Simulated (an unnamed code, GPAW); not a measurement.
# A Ag chain with a Zn atom bridging one bond: relaxation, then transmission at several levels, part 4 of 4

Wanted: T(E) of a Ag chain with a Zn atom bridging one bond at a relaxed geometry in two programs, beside the unrelaxed structure.

GPAW 26.7.0 and the unnamed code; unnamed-code plane waves; relaxation of the junction with the lead ends held (the session's first sound run).

So far, transmission at the Fermi level (one spin): step 3 (plane-wave reference (PBE)) 0.142; step 5 (single-zeta polarised basis, PBE, GPAW) 0.181; step 6 (GPAW, sz: basis = "sz(dzp)", PBE, GPAW) 0.173; step 7 (LDA in the dzp basis: xc = "LDA") 0.157; step 8 (the structure as built: geometry = "as built", PBE, GPAW) 0.0368.

**10. Comparison (continued)**

Ladder, by row:

```
   step    code  T at the Fermi level (sum over the listed spins)  conductance (G0)  r.m.s. T(E) from the first  wall time (s)  peak memory (GiB)  threads
 pw-pbe  unnamed                                           0.1421            0.1443                           0          81.94              4.641        4
    dzp    GPAW                                            0.1735            0.1749                     0.09147              -                  -        1
    szp    GPAW                                            0.1813            0.1825                     0.09648              -                  -        1
     sz    GPAW                                            0.1734            0.1744                       0.101              -                  -        1
dzp-LDA    GPAW                                            0.1566            0.1583                      0.1123              -                  -        1
asbuilt    GPAW                                           0.03684           0.05166                      0.1591              -                  -        1
```

The transmission, zone mean, sum over the listed spins by energy, zero at the Fermi level:

```
energy (eV)   pw-pbe     dzp     szp      sz  dzp-LDA  asbuilt
     -2.000  0.00595  0.0235  0.0188  0.0378   0.0660   0.0726
     -1.500        0  2.9e-8  3.3e-8  1.9e-4   6.9e-5   3.8e-8
     -1.100    0.898  7.2e-8  2.2e-8  1.1e-9   2.0e-8   1.1e-7
     -1.000    0.582   0.643   0.631   0.737    0.763    0.685
     -0.500    0.137   0.139   0.131   0.129    0.161    0.508
      0.000    0.142   0.173   0.181   0.173    0.157   0.0368
      0.500    0.686   0.716   0.718   0.681    0.698    0.725
      1.000    0.954   0.960   0.958   0.946    0.952    0.933
      1.300    0.977   0.979   0.976   0.970    0.973    0.969
      1.325    0.977   0.979   0.976   0.970    0.973    0.971
      1.375    0.978   0.979   0.975   0.970    0.973    0.974
      1.500    0.976   0.975   0.971   0.964    0.969    0.982
      2.000    0.921   0.905   0.893   0.879    0.901    0.998
```

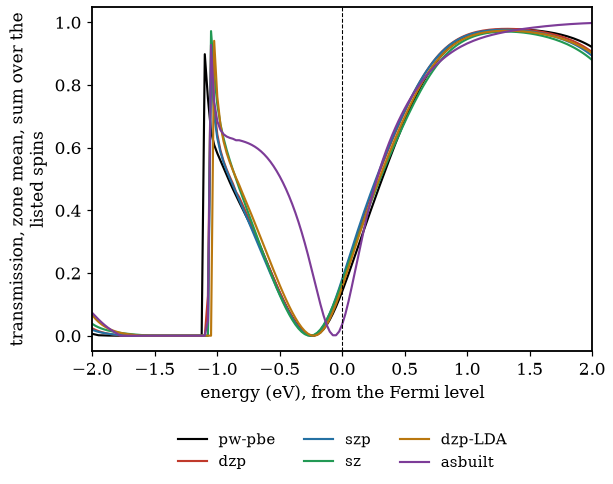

Transmission, zone mean, sum over the listed spins against energy.

**11. Other settings**

One more run, with changed settings.

This step: GPAW LCAO, PAW setups; Landauer transmission from Green's functions with principal layers (ASE), zero bias (GPAW 26.7.0).

The input, run.py:

```python
import json
import numpy as np
from ase import Atoms
from ase.transport.calculators import TransportCalculator
from gpaw import GPAW, FermiDirac
from gpaw.lcao.tools import get_lcao_hamiltonian
from scipy.linalg import eigh

# The junction with lead layers at both ends, along the third cell vector
device = Atoms(
    ['Ag', 'Ag', 'Ag', 'Ag', 'Ag', 'Ag', 'Ag', 'Zn', 'Ag', 'Ag', 'Ag', 'Ag', 'Ag', 'Ag', 'Ag'],
    positions=[
        [4.50000, 4.50000, 1.33000],
        [4.50000, 4.50000, 3.99000],
        [4.50000, 4.50000, 6.65000],
        [4.50000, 4.50000, 9.31000],
        [4.50000, 4.50000, 11.97000],
        [3.95546, 4.46821, 14.67150],
        [4.64845, 4.49076, 17.26620],
        [6.80983, 4.55394, 18.72421],
        [4.64231, 4.48543, 20.17158],
        [3.95510, 4.47595, 22.76778],
        [4.50000, 4.50000, 25.47000],
        [4.50000, 4.50000, 28.13000],
        [4.50000, 4.50000, 30.79000],
        [4.50000, 4.50000, 33.45000],
        [4.50000, 4.50000, 36.11000]],
    cell=[[9.0, 0.0, 0.0], [0.0, 9.0, 0.0], [0.0, 0.0, 37.44]],
    pbc=True)

# One principal layer of the lead: the first 4 atoms of the device
lead = Atoms(
    ['Ag', 'Ag', 'Ag', 'Ag'],
    positions=[
        [4.50000, 4.50000, 1.33000],
        [4.50000, 4.50000, 3.99000],
        [4.50000, 4.50000, 6.65000],
        [4.50000, 4.50000, 9.31000]],
    cell=[[9.0, 0.0, 0.0], [0.0, 9.0, 0.0], [0.0, 0.0, 10.64]],
    pbc=True)

settings = dict(mode='lcao', basis='dzp', xc='pbe96', h=0.2,
                occupations=FermiDirac(0.1), maxiter=50,
                mixer=dict(beta=0.1, nmaxold=8, weight=100.0),
                convergence=dict(density=0.0001))
energies = np.arange(-2, 2 + 1e-9, 0.025)
eta = 0.0001
n1, n2 = 1, 1
# k and -k transmit alike, so half of the mesh across the current serves
mesh = [(i, j) for i in range(n1) for j in range(n2) if (i, j) <= (-i % n1, -j % n2)]
weights = np.array([1 if (i, j) == (-i % n1, -j % n2) else 2 for i, j in mesh]) / (n1 * n2)

# [... helper functions left out ...]
fermi_lead = ground_state(lead, (1, 1, 11), 'lead.txt')
fermi_device = ground_state(device, (1, 1, 2), 'device.txt')
# [... loop over the mesh left out, but for ...]
        # Shift the lead onto the potential of the device's first layer
        shift = ((H[:, 0, 0] - H0[:, 0, 0]) / S0[0, 0]).real.mean()
# [...]
kT = 8.617333e-5 * 300
bias = [0.1, 0.2, 0.5, 1.0, 1.5, 2.0]
# [... integrals and printing left out ...]
```

Launch:

```console
OMP_NUM_THREADS=1 OPENBLAS_NUM_THREADS=1 python run.py
```

Log:

```text
NameError: Unknown functional: pbe96.
```

The input was rejected at the start.

The program's message: “NameError: Unknown functional: pbe96.”

The change that led to it: xc = "pbe96".

**12. Outcome**

```json
{
  "conductance": "0.175 G₀",
  "transmission at the Fermi level, mean of the spins": "0.173"
}
```

In words: In the dzp basis the junction conducts 0.175 G₀ at 300 K, with T = 0.173 a spin at the Fermi level; the sz basis reaches that conductance within 10 %. Relaxation moved atoms by up to 0.55 Å and took the conductance from 0.0517 to 0.175 G₀, as a ratio a larger change than the step from dzp to the minimal basis. Plane waves (PBE) give T = 0.142 there. At the Fermi level one eigenchannel carries the current (0.17). Measured against the first run (pw-pbe), the nearest curve is that of dzp (r.m.s. 0.091) and the farthest that of asbuilt (0.16). The leads kept an estimated spacing and the cell its length, so the junction may be under some tension or compression. An evenly spaced straight chain is an idealisation: free chains tend to dimerise, zigzag or, where a band edge lies near the Fermi level, turn magnetic. The currents use the zero-bias T(E) throughout, which holds only while the bias is small against the distance to the nearest feature. The thermopower isn't quoted: it samples T(E) farther from the Fermi level than the conductance does, and the energy grid wasn't tested for it.

[Logs are printed without paths, hosts, clocks, repeated set-up lines and the standing remarks that a program may print on its own settings, such as how far it seeks lower states.]

[Hosts, paths, dates, database ids (printed as entryN), source tags and the programs' standing remarks are cut or masked in the printed files.]
